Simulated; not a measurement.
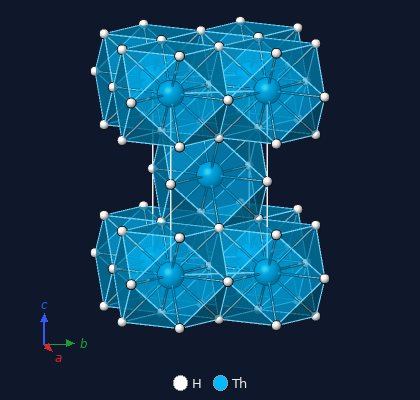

ThH3, space group I4/mmm (No. 139), a = 3.478 Å, b = 3.478 Å, c = 6.502 Å, α = 90.00°, β = 90.00°, γ = 90.00°. Origin: the geometry relaxed at fixed volume with DFT PBEsol, scalar-relativistic, plane waves, PAW. Forms under 0.4 % of the area are left out.

**Estimate the growth shape by the BFDH rule (face distance proportional to 1/d, absences counted).**

The forms computed, by share of the surface:

| form | faces | d (Å) | share of area (%) |
| --- | --- | --- | --- |
| {101} | 8 | 3.067 | 74.1 |
| {002} | 2 | 3.251 | 18.2 |
| {110} | 4 | 2.460 | 7.7 |

The crystal is roughly equant (blocky). Widths along a, b and c stand as 1.00 : 1.00 : 0.83.

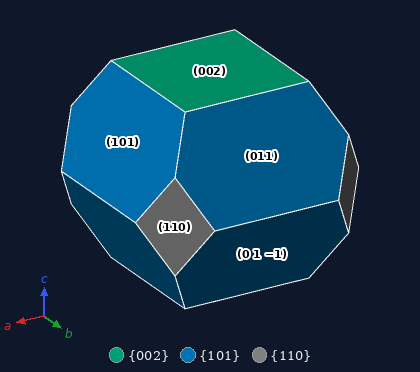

The computed shape, faces indexed. The rule is geometric and ignores bonding and growth conditions.

The PBEsol fixed-volume relaxation behind this (4 atoms in its input) took 6.2 s of wall time on 4 threads (processor not recorded). The program was a development build.
